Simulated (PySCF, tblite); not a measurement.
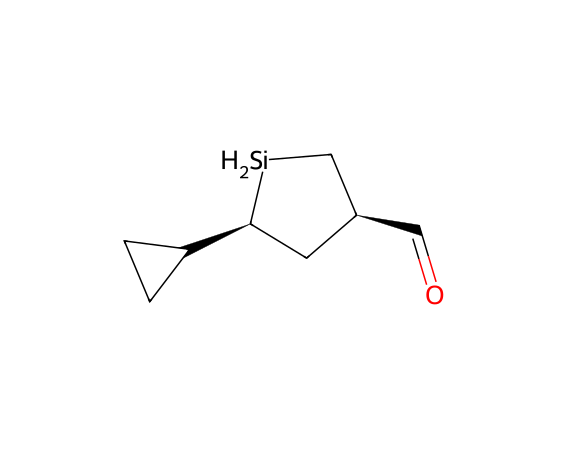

2D structure.

Question: Give its SMILES.

Answer: O=C[C@@H]1C[SiH2][C@H](C2CC2)C1

Question: What is the molecular formula?

Answer: C8H14OSi.

Question: An optimisation with GFN2-xTB gave a structure of which point group?

Answer: C1.

The parts below concern this one geometry. Atoms keep their numbers from picture to picture. The computed structure is the end point of a GFN2-xTB optimisation. A GFN2-xTB frequency run at this geometry shows a minimum.

**Geometry**

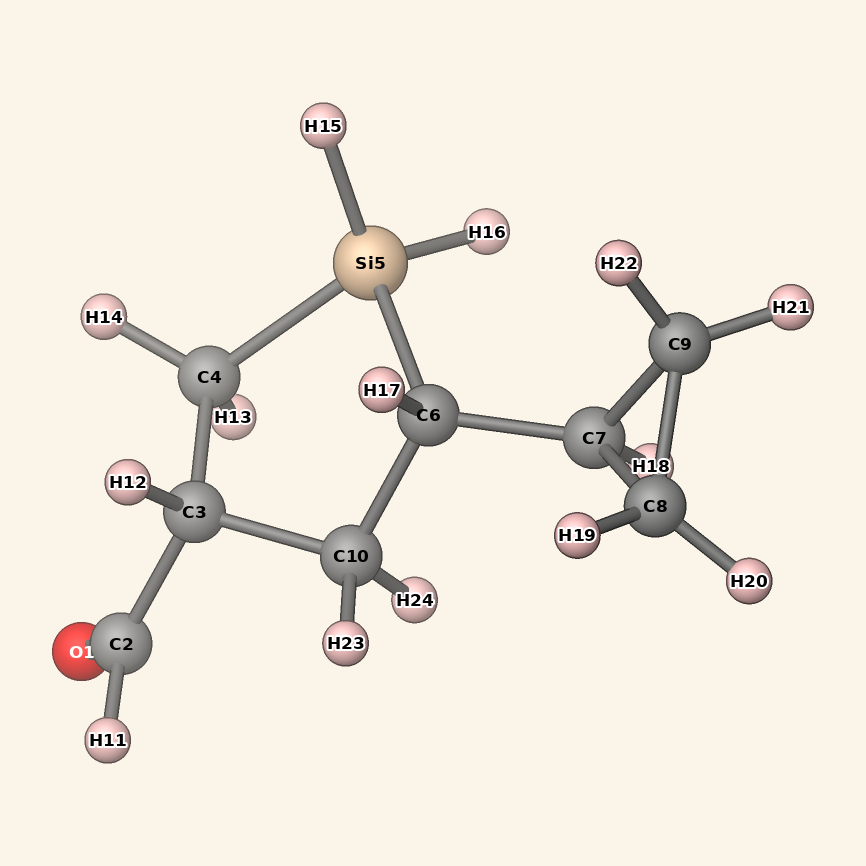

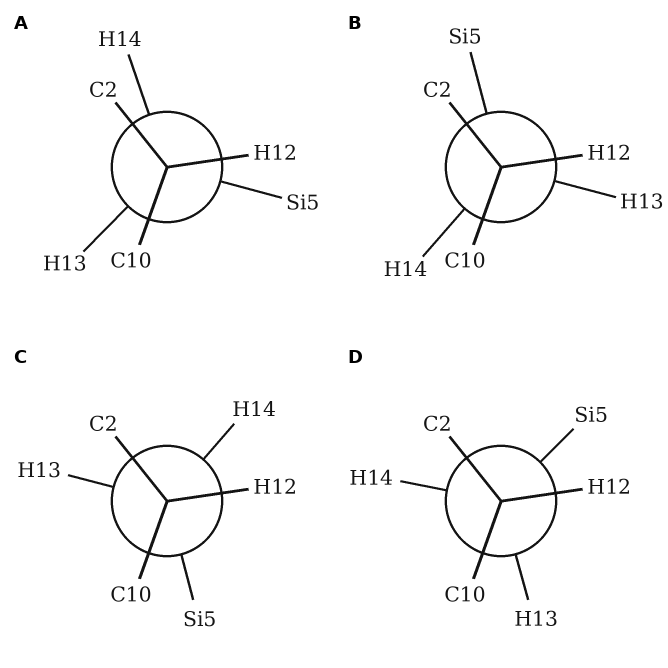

Atoms fade into the background with distance from the viewer. Bonds that would overlap in a projection are set slightly apart. A GFN2-xTB frequency run at this geometry shows a minimum.

Question: Which Newman projection shows the view along C3–C4, with C3 in front?

Answer: C. The torsion angle C10–C3–C4–Si5 is −34°, synclinal (gauche).

**Quadrupole coupling**

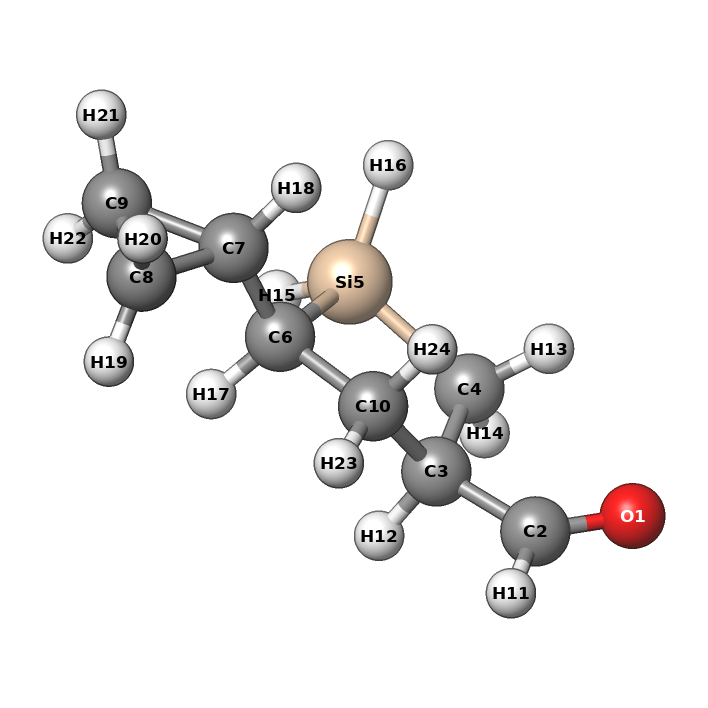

A GFN2-xTB frequency run at this geometry shows a minimum. Electric field gradients from the ground-state density, PBE0/pcSseg-1 (PySCF 2.14.0), non-relativistic apart from any core potentials.

Give the largest field-gradient component, the quadrupole coupling constant and the asymmetry for 17O at O1 (Q = −25.6 mb), 2H at H11 (Q = 2.86 mb), 2H at H12 (Q = 2.86 mb), 2H at H13 (Q = 2.86 mb), 2H at H14 (Q = 2.86 mb).

| atom | V_zz (a.u.) | e²qQ/h (MHz) | η |
| --- | --- | --- | --- |
| O1 | −2.029 | 12.20 | 0.59 |
| H11 | 0.265 | 0.178 | 0.01 |
| H12 | 0.294 | 0.197 | 0.03 |
| H13 | 0.310 | 0.208 | 0.06 |
| H14 | 0.319 | 0.215 | 0.04 |

**Ring current**

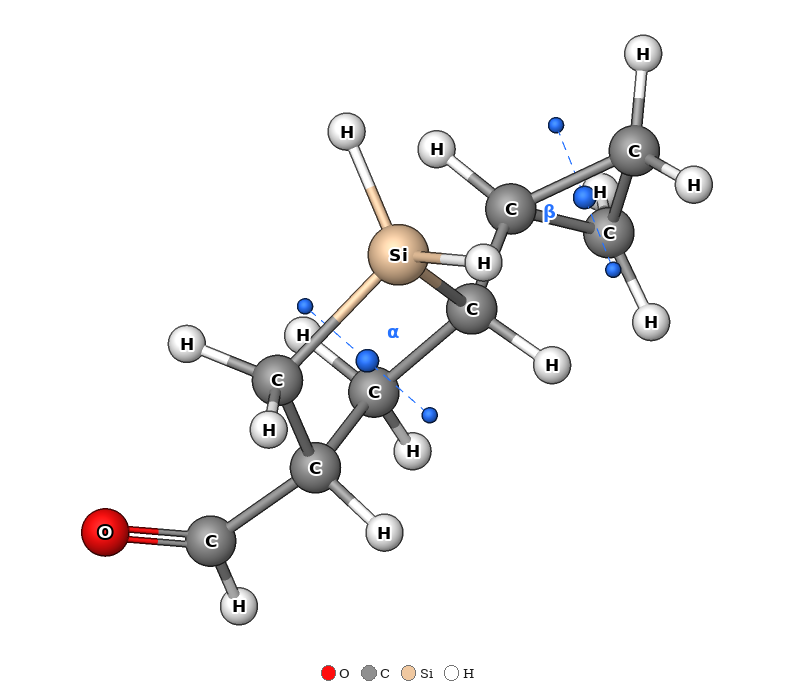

The small points mark where nucleus-independent chemical shifts (NICS) were computed: at the centre of each lettered ring and 1 Å above and below it. A GFN2-xTB frequency run at this geometry shows a minimum. Level of theory: GIAO PBE0/pcSseg-1 NMR shielding, non-relativistic, gas phase (PySCF 2.14.0).

Give NICS(0), NICS(1) and the out-of-plane component NICS(1)zz for each ring (means of the two sides).

```tsv
ring	members	NICS(0)	NICS(1)	NICS(1)zz
α	C4Si	−5.0	−3.9	−0.4
β	C3	−43.8	−8.6	−21.9
```

Values in ppm.

Question: What do the values say about the ring currents?

Answer: Ring α: weak, as in a non-aromatic ring. NICS is one index among several.

**Electronic properties**

A GFN2-xTB frequency run at this geometry shows a minimum. Method: PBE0/pcSseg-1, gas phase (PySCF 2.14.0).

Question: What is the HOMO energy (Kohn–Sham orbital)?

Answer: −7.31 eV.

Question: What is the dipole moment?

Answer: 2.71 D.

Question: Estimate the HOMO–LUMO gap.

Answer: 6.73 eV.

The geometry is semi-empirical. Around Si such bond lengths and angles can be off by a tenth of an ångström or more and by several degrees, and values that hang on the shape move with them.

Wall times with 24 atoms in the input: PBE0/pcSseg-1 NMR shielding in PySCF, 71 s, on one thread of Arm Neoverse V2. The hosts were shared with other jobs.
